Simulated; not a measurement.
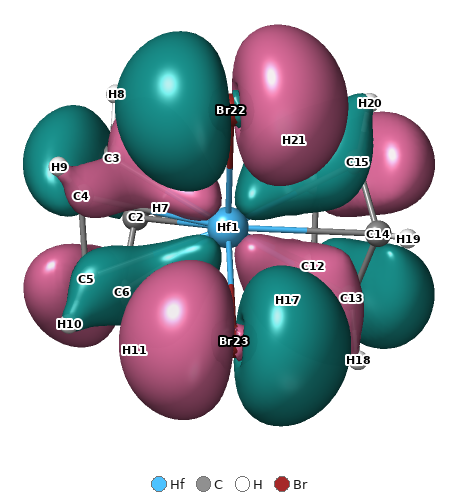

Figure. C$_{10}$H$_{10}$Br$_{2}$Hf (HfCp2Br2). The HOMO−1 at ±0.05 Å⁻³ᐟ² (teal and pink are the two phases), seen across its widest extent.

Geometry: PBE-D4/def2-SVP; core potentials replace the inner electrons of Hf.

Computed with an electronic-structure code, RKS PBE0-D4/def2-TZVP.

Input file:

```
crystal:
  periodic: [false, false, false]
  atoms:
    - {symbol: Hf, position_ang: [0.689958, 0.009154, 0.002805]}
    - {symbol: C, position_ang: [-1.355181, 0.183343, 1.472218]}
    - {symbol: C, position_ang: [-0.457212, 1.191111, 1.923894]}
    - {symbol: C, position_ang: [0.676395, 0.540556, 2.507431]}
    - {symbol: C, position_ang: [0.482472, -0.860526, 2.402562]}
    - {symbol: C, position_ang: [-0.762609, -1.089284, 1.738623]}
    - {symbol: H, position_ang: [-2.333035, 0.353975, 1.007378]}
    - {symbol: H, position_ang: [-0.605594, 2.275270, 1.845884]}
    - {symbol: H, position_ang: [1.555551, 1.040107, 2.930096]}
    - {symbol: H, position_ang: [1.184383, -1.633428, 2.734125]}
    - {symbol: H, position_ang: [-1.197742, -2.069932, 1.507634]}
    - {symbol: C, position_ang: [-1.184072, -0.640338, -1.543582]}
    - {symbol: C, position_ang: [-0.010655, -1.180480, -2.137703]}
    - {symbol: C, position_ang: [0.820189, -0.093771, -2.546356]}
    - {symbol: C, position_ang: [0.145077, 1.119586, -2.230675]}
    - {symbol: C, position_ang: [-1.084696, 0.789813, -1.593344]}
    - {symbol: H, position_ang: [-2.024468, -1.217939, -1.139856]}
    - {symbol: H, position_ang: [0.230306, -2.244879, -2.237809]}
    - {symbol: H, position_ang: [1.813718, -0.179056, -3.002661]}
    - {symbol: H, position_ang: [0.523965, 2.131405, -2.412025]}
    - {symbol: H, position_ang: [-1.835844, 1.506219, -1.238826]}
    - {symbol: Br, position_ang: [2.334219, 2.000216, 0.027418]}
    - {symbol: Br, position_ang: [2.394884, -1.931130, -0.017221]}
basis:
  gaussian: {orbitals: def2-TZVP, initial_orbitals: start.molden}
hamiltonian: {xc: pbe0, dispersion: d4}
scf: {omitted_lower_state_checks: [starts]}
output: {orbitals: {seedname: orbitals}}
```

Run with:

```sh
dft run in.yaml --threads 4 --pin off --events-out ev --progress --plain --max-ram 6963MiB
```

Q: Where does this orbital lie, and at what energy?

A: Its weight (Hirshfeld) is mainly on Br22 (about 25 %), Br23 (about 25 %), C13 (about 5 %) and Hf1 (about 5 %). Its energy is −7.05 eV.

Timing: the PBE0-D4/def2-TZVP single point behind this (23 atoms in its input) took 55 s of wall time on 4 threads of Arm Neoverse V1. The host was shared with other jobs. The program was a development build.
